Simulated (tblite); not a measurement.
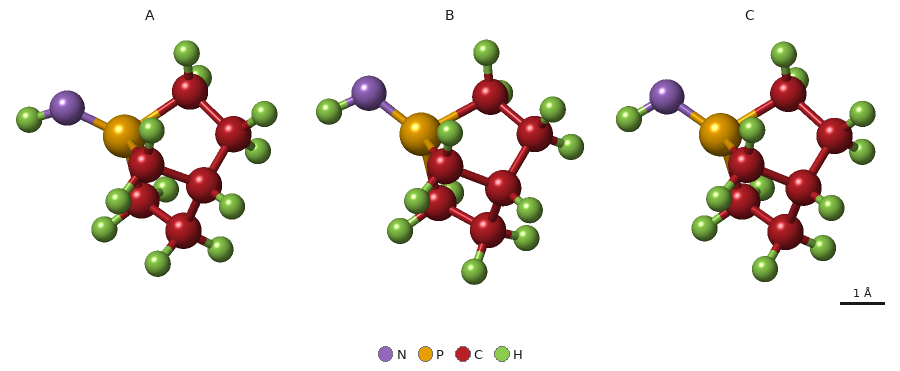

3 geometries from one relaxation of C6H12NP, in shuffled order. Style: ball-and-stick. Shown at a tilt.

These are results of tblite, GFN2-xTB geometry optimisation, gas phase, not measurements. 

Order the frames from highest to lowest energy.

A, C, B. They are steps 0, 21, 68, at +19.6 kcal/mol, +1.11 kcal/mol relative to the last. An H atom moves most after the best rigid fit: 0.49 Å. By element the largest moves are H 0.49 Å, N 0.39 Å, C 0.15 Å, P 0.09 Å. Near-neighbour distances that change, for instance: N–P 1.473 → 1.554 Å, C–P 1.783 → 1.857 Å, C–C 1.498 → 1.537 Å, C–H 1.124 → 1.092 Å. Bond angles that change, for instance: P–N–H 132.9° → 116.0°, N–P–C 117.2° → 129.5°, N–P–C 119.1° → 111.3°. Groups turn about N–P by about 40°. The energy falls by 19.6 kcal/mol in 68 geometry steps. The run took 0.53 s on 1 thread of Arm Neoverse V1, with other jobs on the host.
